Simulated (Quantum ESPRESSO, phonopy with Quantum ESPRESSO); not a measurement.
# Grüneisen parameters and expansion of HfN (Fm-3m), part 5 of 6

Wanted: mode Grüneisen parameters of HfN and a free-energy fit over volumes.

Quantum ESPRESSO 7.5; DFT PBEsol, scalar-relativistic, plane waves, GBRV ultrasoft pseudopotentials.

So far, highest frequency (cm⁻¹): step 7 (lattice dynamics at this volume, V/V0 1) 543.

The database entry behind the starting cell differs from later determinations by our own check (about 0.3 % short), so it need not match the best structure at ambient conditions.

### 8. Ground state at this cell, V/V0 1.015

A tight ground state at this cell gives the energy of this member; its pressure is the stress at this cutoff, which can carry an offset from the finite basis.

This step: DFT PBEsol, scalar-relativistic, plane waves, GBRV ultrasoft pseudopotentials (Quantum ESPRESSO 7.5).

System of this step: HfN. The structure is cubic, space group Fm-3m (No. 225). The conventional cell has a = 4.519 Å, b = 4.519 Å, c = 4.519 Å, α = 90.00°, β = 90.00°, γ = 90.00°. Hf has 6 N at 2.26 Å nearest. Nearest to N lie 6 Hf at 2.26 Å. Farther neighbours and most contacts between anions are not listed.

The input, scf.in:

```
&control
   calculation = 'scf'
   prefix = 'x'
   outdir = './tmp'
   pseudo_dir = './pseudo'
   tprnfor = .true.
   tstress = .true.
/
&system
   ibrav = 0
   nat = 2
   ntyp = 2
   ecutwfc = 45.0
   ecutrho = 270.0
   occupations = 'smearing'
   smearing = 'mv'
   degauss = 0.02
/
&electrons
   conv_thr = 1.0d-12
   mixing_beta = 0.7
   electron_maxstep = 100
/
ATOMIC_SPECIES
 Hf    178.4900  Hf.upf
 N      14.0070  N.upf
CELL_PARAMETERS angstrom
     0.000000000    2.259627475    2.259627475
     2.259627475    0.000000000    2.259627475
     2.259627475    2.259627475    0.000000000
ATOMIC_POSITIONS crystal
 Hf     0.000000000   0.000000000   0.000000000
 N      0.500000000   0.500000000   0.500000000
K_POINTS automatic
 14 14 14 0 0 0
```

Command:

```console
$ OMP_NUM_THREADS=1 mpirun -n 8 pw.x -nk 8 -in scf.in > scf.out
```

The log of the run:

```text
[banner, memory and clock lines left out]
Program PWSCF v.7.5

     Message from routine setup:
     using ibrav=0 with symmetry is DISCOURAGED, use correct ibrav instead

     G-vector sticks info

     bravais-lattice index     =            0
     lattice parameter (alat)  =       6.0388  a.u.
     unit-cell volume          =     155.7174 (a.u.)^3
     number of atoms/cell      =            2
     number of atomic types    =            2
[...]
Computing stress (Cartesian axis) and pressure

     negative rho (up, down):  1.143E-01 0.000E+00
          total   stress  (Ry/bohr**3)                   (kbar)     P=      -42.00
  -0.00028549   0.00000000   0.00000000          -42.00        0.00        0.00
   0.00000000  -0.00028549   0.00000000            0.00      -42.00        0.00
   0.00000000   0.00000000  -0.00028549            0.00        0.00      -42.00

     XML data file, charge density, pseudopotentials, collected wavefunctions
[key lines of the parts left out:]
!    total energy              =    -178.90901936 Ry
the Fermi energy is    18.6957 ev
convergence has been achieved in  12 iterations
```

Elapsed: 3.7 s, on 8 MPI ranks of Arm Neoverse V1, shared host.

The run ends at a pressure of -4.20 GPa.

### 9. Forces on a displaced cell

One atom (for the harmonic constants) or a pair of atoms (for the cubic ones) is moved by a few hundredths of an ångström; the forces on all atoms give a column of force constants. The threshold is tight because the forces are small.

System of this step: HfN. The structure is orthorhombic, space group Imm2 (No. 44). Conventional cell: a = 6.391 Å, b = 9.039 Å, c = 6.391 Å, α = 90.00°, β = 90.00°, γ = 90.00°. Nearest to Hf lie 6 N at 2.25 to 2.27 Å. Hf has 6 N at 2.26 Å nearest. Nearest to Hf lie 6 N at 2.26 Å. Nearest to N lie 6 Hf at 2.26 Å. Farther neighbours and most contacts between anions are not listed.

The input, disp-00001.in:

```
&control
   calculation = 'scf'
   prefix = 'x'
   outdir = './tmp'
   pseudo_dir = './pseudo'
   tprnfor = .true.
   disk_io = 'none'
/
&system
   ibrav = 0
   nat = 16
   ntyp = 2
   ecutwfc = 45.0
   ecutrho = 270.0
   occupations = 'smearing'
   smearing = 'mv'
   degauss = 0.02
/
&electrons
   conv_thr = 1.0d-11
   mixing_beta = 0.7
   electron_maxstep = 100
/
ATOMIC_SPECIES
 Hf    178.4900  Hf.upf
 N      14.0070  N.upf
CELL_PARAMETERS angstrom
     0.000000000    4.519254950    4.519254950
     4.519254950    0.000000000    4.519254950
     4.519254950    4.519254950    0.000000000
ATOMIC_POSITIONS crystal
 Hf     0.003129307   0.000000000   0.000000000
 Hf     0.500000000   0.000000000   0.000000000
 Hf     0.000000000   0.500000000   0.000000000
 Hf     0.500000000   0.500000000   0.000000000
 Hf     0.000000000   0.000000000   0.500000000
 Hf     0.500000000   0.000000000   0.500000000
 Hf     0.000000000   0.500000000   0.500000000
 Hf     0.500000000   0.500000000   0.500000000
 N      0.250000000   0.250000000   0.250000000
 N      0.750000000   0.250000000   0.250000000
 N      0.250000000   0.750000000   0.250000000
 N      0.750000000   0.750000000   0.250000000
 N      0.250000000   0.250000000   0.750000000
 N      0.750000000   0.250000000   0.750000000
 N      0.250000000   0.750000000   0.750000000
 N      0.750000000   0.750000000   0.750000000
K_POINTS automatic
 6 6 6 0 0 0
```

Command:

```console
$ OMP_NUM_THREADS=1 mpirun -n 4 pw.x -nk 4 -in disp-00001.in > disp-00001.out
```

The log of the run:

```text
[banner, memory and clock lines left out]
Program PWSCF v.7.5

     Message from routine setup:
     using ibrav=0 with symmetry is DISCOURAGED, use correct ibrav instead

     G-vector sticks info

     bravais-lattice index     =            0
     lattice parameter (alat)  =      12.0776  a.u.
     unit-cell volume          =    1245.7392 (a.u.)^3
     number of atoms/cell      =           16
     number of atomic types    =            2
[...]
atom    2 type  1   force =     0.00000000    0.00139212    0.00139212
     atom    3 type  1   force =     0.00078222    0.00014755    0.00060829
[...]
atom   15 type  2   force =     0.00003841    0.00049239    0.00049239
     atom   16 type  2   force =    -0.00000830    0.00028624    0.00028624

     Total force =     0.012553     Total SCF correction =     0.000005
     Message from routine punch:
     Nothing written, as per user request (disk_io='none')
[key lines of the parts left out:]
!    total energy              =   -1431.27654849 Ry
the Fermi energy is    18.6705 ev
convergence has been achieved in  17 iterations
```

The job ended after 6.9 min (4 MPI ranks).

### 10. Phonons, V/V0 1.015

This step: DFT PBEsol, scalar-relativistic, plane waves, GBRV ultrasoft pseudopotentials (phonopy with Quantum ESPRESSO 4.10.0 / 7.5).

Run time: 7.1 min. Hardware: 8 threads.

Phonopy, no LO-TO term. The phonon branches at the labelled points (cm⁻¹):

| point | branch 1 | branch 2 | branch 3 | branch 4 | branch 5 | branch 6 |
| --- | --- | --- | --- | --- | --- | --- |
| Γ | 0 | 0 | 0 | 495 | 495 | 495 |
| X | 146 | 146 | 168 | 480 | 501 | 501 |
| U | 143 | 156 | 157 | 499 | 507 | 510 |
| jump to K | 143 | 156 | 157 | 499 | 507 | 510 |
| Γ | 0 | 0 | 0 | 495 | 495 | 495 |
| L | 122 | 122 | 167 | 520 | 529 | 529 |
| W | 152 | 152 | 155 | 504 | 504 | 510 |
| X | 146 | 146 | 168 | 480 | 501 | 501 |

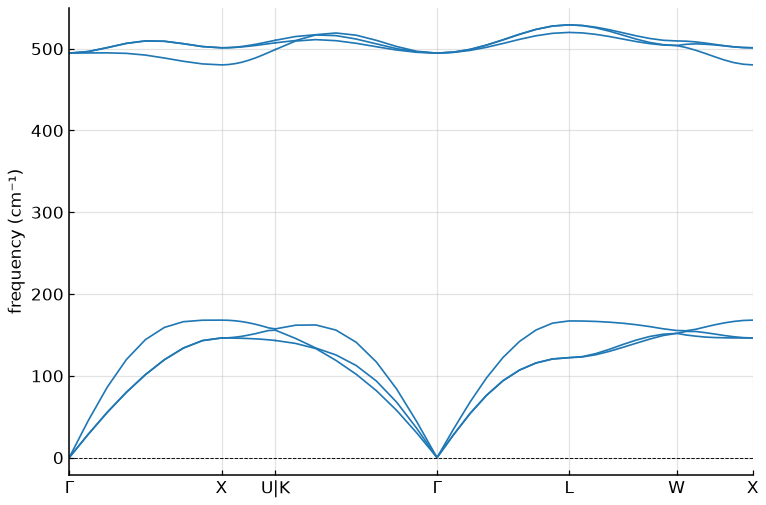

Phonon branches along the path.

No mode is imaginary beyond numerical noise along the path. The highest zone-centre mode (no LO–TO term) moved by -2.9 % for a volume change of +1.5 %.

The time given is that of the 2 pw.x runs on displaced cells behind this step.

### 11. Self-consistent run, V/V0 0.985

A tight ground state at this cell gives the energy of this member; its pressure is the stress at this cutoff, which can carry an offset from the finite basis.

This step: DFT PBEsol, scalar-relativistic, plane waves, GBRV ultrasoft pseudopotentials (Quantum ESPRESSO 7.5).

System of this step: HfN. Symmetry: Fm-3m, No. 225, cubic system. Conventional cell: a = 4.474 Å, b = 4.474 Å, c = 4.474 Å, α = 90.00°, β = 90.00°, γ = 90.00°. Nearest to Hf lie 6 N at 2.24 Å. Nearest to N lie 6 Hf at 2.24 Å. Farther neighbours and most contacts between anions are not listed.

scf.in: that of step 8 with these lines changed.

```diff
@@ -27,5 +27,5 @@
 CELL_PARAMETERS angstrom
-     0.000000000    2.259627475    2.259627475
-     2.259627475    0.000000000    2.259627475
-     2.259627475    2.259627475    0.000000000
+     0.000000000    2.237142128    2.237142128
+     2.237142128    0.000000000    2.237142128
+     2.237142128    2.237142128    0.000000000
 ATOMIC_POSITIONS crystal
```

Command:

```console
$ OMP_NUM_THREADS=1 mpirun -n 8 pw.x -nk 8 -in scf.in > scf.out
```

The log of the run:

```text
[banner, memory and clock lines left out]
Program PWSCF v.7.5

     Message from routine setup:
     using ibrav=0 with symmetry is DISCOURAGED, use correct ibrav instead

     G-vector sticks info

     bravais-lattice index     =            0
     lattice parameter (alat)  =       5.9787  a.u.
     unit-cell volume          =     151.1149 (a.u.)^3
     number of atoms/cell      =            2
     number of atomic types    =            2
[...]
Computing stress (Cartesian axis) and pressure

     negative rho (up, down):  1.143E-01 0.000E+00
          total   stress  (Ry/bohr**3)                   (kbar)     P=       45.14
   0.00030686  -0.00000000   0.00000000           45.14       -0.00        0.00
   0.00000000   0.00030686  -0.00000000            0.00       45.14       -0.00
   0.00000000   0.00000000   0.00030686            0.00        0.00       45.14

     XML data file, charge density, pseudopotentials, collected wavefunctions
[key lines of the parts left out:]
!    total energy              =    -178.90890439 Ry
the Fermi energy is    19.2835 ev
convergence has been achieved in  13 iterations
```

Wall time 4.1 s (8 MPI ranks); 32 s of CPU time.

The run ends at a pressure of 4.51 GPa.

### 12. Forces on a displaced cell

One atom (for the harmonic constants) or a pair of atoms (for the cubic ones) is moved by a few hundredths of an ångström; the forces on all atoms give a column of force constants. The threshold is tight because the forces are small.

System of this step: HfN. The structure is orthorhombic, space group Imm2 (No. 44). Conventional cell: a = 6.328 Å, b = 8.949 Å, c = 6.328 Å, α = 90.00°, β = 90.00°, γ = 90.00°. Hf has 6 N at 2.22 to 2.25 Å nearest. Nearest to Hf lie 6 N at 2.24 Å. Nearest to N lie 6 Hf at 2.24 Å. Farther neighbours and most contacts between anions are not listed.

disp-00001.in: that of step 9 with these lines changed.

```diff
@@ -27,7 +27,7 @@
 CELL_PARAMETERS angstrom
-     0.000000000    4.519254950    4.519254950
-     4.519254950    0.000000000    4.519254950
-     4.519254950    4.519254950    0.000000000
+     0.000000000    4.474284255    4.474284255
+     4.474284255    0.000000000    4.474284255
+     4.474284255    4.474284255    0.000000000
 ATOMIC_POSITIONS crystal
- Hf     0.003129307   0.000000000   0.000000000
+ Hf     0.003160759   0.000000000   0.000000000
  Hf     0.500000000   0.000000000   0.000000000
```

Command:

```console
$ OMP_NUM_THREADS=1 mpirun -n 4 pw.x -nk 4 -in disp-00001.in > disp-00001.out
```

The log of the run:

```text
[banner, memory and clock lines left out]
Program PWSCF v.7.5

     Message from routine setup:
     using ibrav=0 with symmetry is DISCOURAGED, use correct ibrav instead

     G-vector sticks info

     bravais-lattice index     =            0
     lattice parameter (alat)  =      11.9574  a.u.
     unit-cell volume          =    1208.9193 (a.u.)^3
     number of atoms/cell      =           16
     number of atomic types    =            2
[...]
atom    2 type  1   force =    -0.00000000    0.00159904    0.00159904
     atom    3 type  1   force =     0.00089808    0.00014218    0.00069932
[...]
atom   15 type  2   force =     0.00004269    0.00049364    0.00049364
     atom   16 type  2   force =    -0.00000864    0.00029727    0.00029727

     Total force =     0.014334     Total SCF correction =     0.000008
     Message from routine punch:
     Nothing written, as per user request (disk_io='none')
[key lines of the parts left out:]
!    total energy              =   -1431.27590316 Ry
the Fermi energy is    19.2559 ev
convergence has been achieved in  16 iterations
```

Wall time 6.6 min (4 MPI ranks); 27 min of CPU time.

### 13. Phonons, V/V0 0.985

This step: DFT PBEsol, scalar-relativistic, plane waves, GBRV ultrasoft pseudopotentials (phonopy with Quantum ESPRESSO 4.10.0 / 7.5).

It took 6.6 min on 8 threads.

No mode is imaginary beyond numerical noise along the path. The highest zone-centre mode (no LO–TO term) moved by +3.0 % for a volume change of -1.5 %.

The time given is that of the 2 pw.x runs on displaced cells behind this step.

### 14. Ground state at this cell, V/V0 1.03

A tight ground state at this cell gives the energy of this member; its pressure is the stress at this cutoff, which can carry an offset from the finite basis.

This step: DFT PBEsol, scalar-relativistic, plane waves, GBRV ultrasoft pseudopotentials (Quantum ESPRESSO 7.5).

System of this step: HfN. Symmetry: Fm-3m, No. 225, cubic system. The conventional cell has a = 4.541 Å, b = 4.541 Å, c = 4.541 Å, α = 90.00°, β = 90.00°, γ = 90.00°. Hf has 6 N at 2.27 Å nearest. Nearest to N lie 6 Hf at 2.27 Å. Farther neighbours and most contacts between anions are not listed.

scf.in: that of step 11 with these lines changed.

```diff
@@ -27,5 +27,5 @@
 CELL_PARAMETERS angstrom
-     0.000000000    2.237142128    2.237142128
-     2.237142128    0.000000000    2.237142128
-     2.237142128    2.237142128    0.000000000
+     0.000000000    2.270704257    2.270704257
+     2.270704257    0.000000000    2.270704257
+     2.270704257    2.270704257    0.000000000
 ATOMIC_POSITIONS crystal
```

Command:

```console
$ OMP_NUM_THREADS=1 mpirun -n 8 pw.x -nk 8 -in scf.in > scf.out
```

The log of the run:

```text
[banner, memory and clock lines left out]
Program PWSCF v.7.5

     Message from routine setup:
     using ibrav=0 with symmetry is DISCOURAGED, use correct ibrav instead

     G-vector sticks info

     bravais-lattice index     =            0
     lattice parameter (alat)  =       6.0684  a.u.
     unit-cell volume          =     158.0186 (a.u.)^3
     number of atoms/cell      =            2
     number of atomic types    =            2
[...]
Computing stress (Cartesian axis) and pressure

     negative rho (up, down):  1.143E-01 0.000E+00
          total   stress  (Ry/bohr**3)                   (kbar)     P=      -80.64
  -0.00054820  -0.00000000  -0.00000000          -80.64       -0.00       -0.00
  -0.00000000  -0.00054820  -0.00000000           -0.00      -80.64       -0.00
  -0.00000000  -0.00000000  -0.00054820           -0.00       -0.00      -80.64

     XML data file, charge density, pseudopotentials, collected wavefunctions
[key lines of the parts left out:]
!    total energy              =    -178.90810699 Ry
the Fermi energy is    18.4128 ev
convergence has been achieved in  12 iterations
```

Run time: 3.8 s. Hardware: 8 MPI ranks.

The run ends at a pressure of -8.06 GPa.

### 15. A displaced supercell

One atom (for the harmonic constants) or a pair of atoms (for the cubic ones) is moved by a few hundredths of an ångström; the forces on all atoms give a column of force constants. The threshold is tight because the forces are small.

System of this step: HfN. The structure is orthorhombic, space group Imm2 (No. 44). The conventional cell has a = 6.423 Å, b = 9.083 Å, c = 6.423 Å, α = 90.00°, β = 90.00°, γ = 90.00°. Nearest to Hf lie 6 N at 2.26 to 2.28 Å. Nearest to Hf lie 6 N at 2.27 Å. Hf has 6 N at 2.27 Å nearest. Nearest to N lie 6 Hf at 2.27 Å. Farther neighbours and most contacts between anions are not listed.

disp-00001.in: that of step 12 with these lines changed.

```diff
@@ -27,7 +27,7 @@
 CELL_PARAMETERS angstrom
-     0.000000000    4.474284255    4.474284255
-     4.474284255    0.000000000    4.474284255
-     4.474284255    4.474284255    0.000000000
+     0.000000000    4.541408514    4.541408514
+     4.541408514    0.000000000    4.541408514
+     4.541408514    4.541408514    0.000000000
 ATOMIC_POSITIONS crystal
- Hf     0.003160759   0.000000000   0.000000000
+ Hf     0.003114042   0.000000000   0.000000000
  Hf     0.500000000   0.000000000   0.000000000
```

Command:

```console
$ OMP_NUM_THREADS=1 mpirun -n 4 pw.x -nk 4 -in disp-00001.in > disp-00001.out
```

The log of the run:

```text
[banner, memory and clock lines left out]
Program PWSCF v.7.5

     Message from routine setup:
     using ibrav=0 with symmetry is DISCOURAGED, use correct ibrav instead

     G-vector sticks info

     bravais-lattice index     =            0
     lattice parameter (alat)  =      12.1368  a.u.
     unit-cell volume          =    1264.1491 (a.u.)^3
     number of atoms/cell      =           16
     number of atomic types    =            2
[...]
atom    2 type  1   force =    -0.00000000    0.00129860    0.00129860
     atom    3 type  1   force =     0.00072959    0.00014969    0.00056742
[...]
atom   15 type  2   force =     0.00003638    0.00049101    0.00049101
     atom   16 type  2   force =    -0.00000811    0.00028106    0.00028106

     Total force =     0.011741     Total SCF correction =     0.000001
     Message from routine punch:
     Nothing written, as per user request (disk_io='none')
[key lines of the parts left out:]
!    total energy              =   -1431.26913722 Ry
the Fermi energy is    18.3887 ev
convergence has been achieved in  18 iterations
```

Wall time 7.4 min (4 MPI ranks).

### 16. Phonons, V/V0 1.03

This step: DFT PBEsol, scalar-relativistic, plane waves, GBRV ultrasoft pseudopotentials (phonopy with Quantum ESPRESSO 4.10.0 / 7.5).

Wall time 7.4 min (8 threads).

No mode is imaginary beyond numerical noise along the path. The highest zone-centre mode (no LO–TO term) moved by -5.7 % for a volume change of +3.0 %.

The time given is that of the 2 pw.x runs on displaced cells behind this step.

### 17. Ground state at this cell, V/V0 0.97

A tight ground state at this cell gives the energy of this member; its pressure is the stress at this cutoff, which can carry an offset from the finite basis.

This step: DFT PBEsol, scalar-relativistic, plane waves, GBRV ultrasoft pseudopotentials (Quantum ESPRESSO 7.5).

System of this step: HfN. The structure is cubic, space group Fm-3m (No. 225). The conventional cell has a = 4.451 Å, b = 4.451 Å, c = 4.451 Å, α = 90.00°, β = 90.00°, γ = 90.00°. Nearest to Hf lie 6 N at 2.23 Å. Nearest to N lie 6 Hf at 2.23 Å. Farther neighbours and most contacts between anions are not listed.

scf.in: that of step 14 with these lines changed.

```diff
@@ -27,5 +27,5 @@
 CELL_PARAMETERS angstrom
-     0.000000000    2.270704257    2.270704257
-     2.270704257    0.000000000    2.270704257
-     2.270704257    2.270704257    0.000000000
+     0.000000000    2.225727939    2.225727939
+     2.225727939    0.000000000    2.225727939
+     2.225727939    2.225727939    0.000000000
 ATOMIC_POSITIONS crystal
```

Command:

```console
$ OMP_NUM_THREADS=1 mpirun -n 8 pw.x -nk 8 -in scf.in > scf.out
```

The log of the run:

```text
[banner, memory and clock lines left out]
Program PWSCF v.7.5

     Message from routine setup:
     using ibrav=0 with symmetry is DISCOURAGED, use correct ibrav instead

     G-vector sticks info

     bravais-lattice index     =            0
     lattice parameter (alat)  =       5.9482  a.u.
     unit-cell volume          =     148.8137 (a.u.)^3
     number of atoms/cell      =            2
     number of atomic types    =            2
[...]
Computing stress (Cartesian axis) and pressure

     negative rho (up, down):  1.143E-01 0.000E+00
          total   stress  (Ry/bohr**3)                   (kbar)     P=       94.22
   0.00064050  -0.00000000  -0.00000000           94.22       -0.00       -0.00
  -0.00000000   0.00064050  -0.00000000           -0.00       94.22       -0.00
  -0.00000000  -0.00000000   0.00064050           -0.00       -0.00       94.22

     XML data file, charge density, pseudopotentials, collected wavefunctions
[key lines of the parts left out:]
!    total energy              =    -178.90776249 Ry
the Fermi energy is    19.5892 ev
convergence has been achieved in  13 iterations
```

Elapsed: 4 s, on 8 MPI ranks; 31 s of CPU time.

The run ends at a pressure of 9.42 GPa.

(Continued in part 6 of 6.)

[Logs are printed without paths, hosts, clocks, repeated set-up lines and the standing remarks that a program may print on its own settings, such as how far it seeks lower states.]

[Hosts, paths, dates, database ids (printed as entryN), source tags and the programs' standing remarks are cut or masked in the printed files.]

[A step with changed settings may run another functional than the one named; its input shows which.]

[Of the runs on displaced cells, only some may be shown.]
